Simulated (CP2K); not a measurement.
# 4-formylpyridine: bond lengths and angles

4-formylpyridine (C₆H₅NO), its geometry optimised with PBE in CP2K. Hydrogen atoms carry no label.

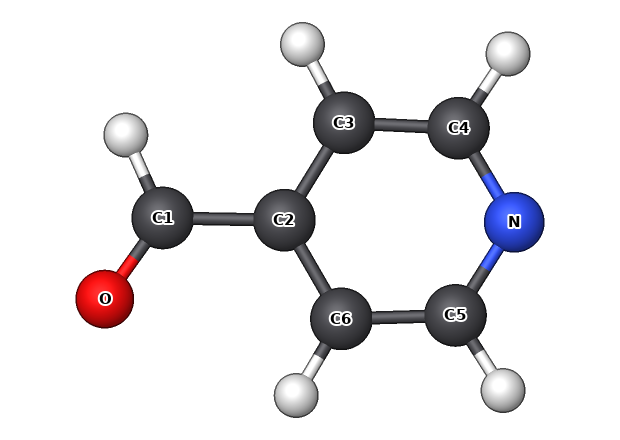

All atoms other than hydrogen lie in one plane, to within 0.02 Å. Among the bonds without hydrogen the shortest is an O–C bond with 1.223 Å, the longest a C–C bond with 1.484 Å.

| bond | length (Å) |
| --- | --- |
| O–C1 | 1.223 |
| C1–C2 | 1.484 |
| C2–C3 | 1.399 |
| C2–C6 | 1.401 |
| C3–C4 | 1.397 |
| C4–N | 1.343 |
| N–C5 | 1.348 |
| C5–C6 | 1.393 |

```
   angle  degrees
 O–C1–C2    124.1
C1–C2–C3    120.2
C1–C2–C6    121.1
C3–C2–C6    118.7
C2–C3–C4    118.5
 C3–C4–N    123.4
 C4–N–C5    117.4
 N–C5–C6    123.6
C2–C6–C5    118.3
```

Run time: 3.9 min on 2 threads of Arm Neoverse V1, shared host (CP2K, relaxation, PBE, C6H5NO, 13 atoms, basis TZV2P-MOLOPT).
